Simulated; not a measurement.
# Electrostatic potential of S/Au(110)

A slab of S/Au(110) between vacuum on both sides (PBE-D3(BJ), 4 × 5 k-points in the plane). The curve is the electrostatic potential energy of an electron, averaged over planes parallel to the surface; zero is the Fermi level.

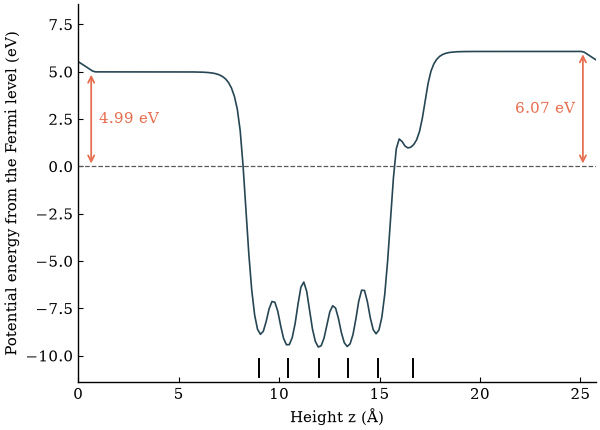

Away from the slab the potential is flat, and its height above the Fermi level is the work function: 6.07 eV on the upper face and 4.99 eV on the lower one. The difference of 1.08 eV is the step that the slab's dipole makes between its two sides. The kink at the cell's edge is the counter-step of the dipole correction. The ticks at the foot mark the six atomic layers, the adsorbate among them, 7.6 Å from the first to the last. There is one S atom to 23.5 Å² of surface. S sits on the upper face alone. The lower face is bare. Near the atoms the curve depends on how their cores are smoothed; only its flat parts count here. With so few layers the work function can still change by about a tenth of an eV as the slab grows.

Unless a measurement is named, the values are calculated.

Run time: 8.1 min on 4 threads of Arm Neoverse V2, shared host (relaxation of atoms and DOS, PBE-D3(BJ), Au10S, 22 atoms, k-mesh 4×5×1, cutoff 420 eV).
